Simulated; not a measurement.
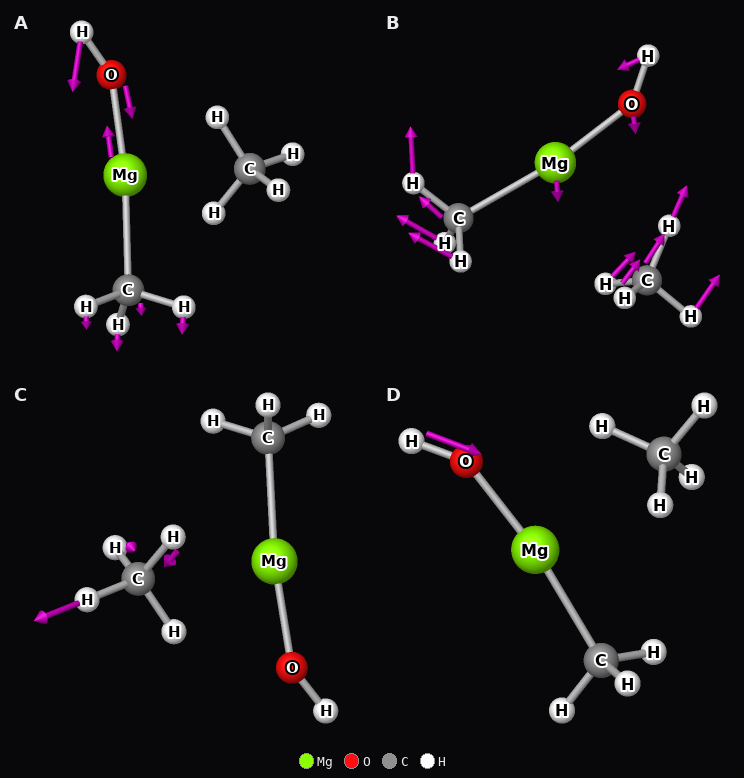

4 normal modes of one molecule or complex, as arrows. Harmonic vibrations computed with RKS PBE0-D4/def2-TZVP at a stationary point of the same level.

### Match the panels to the wavenumbers 82 cm⁻¹, 782 cm⁻¹, 3162 cm⁻¹, 4035 cm⁻¹.

A: 782 cm⁻¹
B: 82 cm⁻¹
C: 3162 cm⁻¹, out-of-phase stretching of 2 C–H bonds
D: 4035 cm⁻¹, O–H stretching

The PBE0-D4/def2-TZVP vibrational analysis behind this (12 atoms in its input) needed 87 s of wall time on 4 threads (processor not recorded). The program was a development build.
